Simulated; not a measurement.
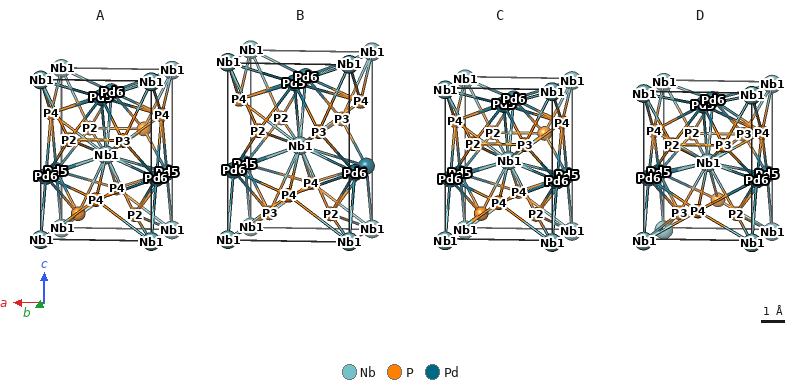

4 geometries from one relaxation of solid NbP₃Pd₂ (built on the PrCu3Pd2-44 type type), in shuffled order. Style: ball-and-stick. Shown: the conventional cell (2 times the calculation's cell), from a free direction. Lengths and directions refer to the drawn axes.

Level of theory: DFT, PBEsol, plane waves, PAW. Set-up: plane-wave cutoff 420 eV; k-point mesh 6 × 6 × 6; occupations fermi dirac; smearing width 0.03 eV; no spin polarisation; cell and atoms relaxed; force threshold 0.01 eV/Å; at most 120 steps.

Put them in the order of the run, from the start to the converged end.

Answer. B, A, C, D. They are steps 0, 2, 3, 12, at +6.720 eV per cell of the calculation, +1.374 eV per cell of the calculation, +0.293 eV per cell of the calculation relative to the last. After 11 accepted moves (12 points after the start) the energy has fallen by 6.720 eV per cell of the calculation. Largest force component: 0.26 eV/Å at the start, 0.0017 eV/Å at the end. The pressure goes from −26.73 to −0.01 GPa. The SCF was repeated once at an unchanged geometry on a basis and grid sized afresh for the cell, which shifted the energy by 6.3 meV per cell of the calculation at most. P4 moves most relative to the cell: 0.43 Å along −c. Largest moves by element: P 0.43 Å, Pd 0.13 Å, Nb 0.12 Å. The volume changes by −34.2 %, with a 5.568 → 4.963 Å (−10.9 %), b 6.062 → 5.374 Å (−11.4 %), c 8.050 → 6.702 Å (−16.8 %). Some distances before and after: P4–Pd5 3.441 → 2.440 Å, Nb1–P2 3.381 → 2.642 Å, Nb1–P4 3.460 → 2.851 Å, Nb1–Pd5 3.338 → 2.902 Å. New bonds form: P4–Pd5 (3.44 → 2.44 Å), P4–Pd6 (3.44 → 2.44 Å). Bond angles that change, for instance: Pd5–Nb1–Pd6 144.1° → 155.7°, Pd5–Nb1–Pd5 118.7° → 113.3°, Pd5–Nb1–Pd6 94.0° → 89.2°. The space group stays Imm2 (No. 44). Cost: 76 s on 2 threads of AMD EPYC 7R13 Processor (Zen 3), on a shared host, peak memory 0.71 GiB.
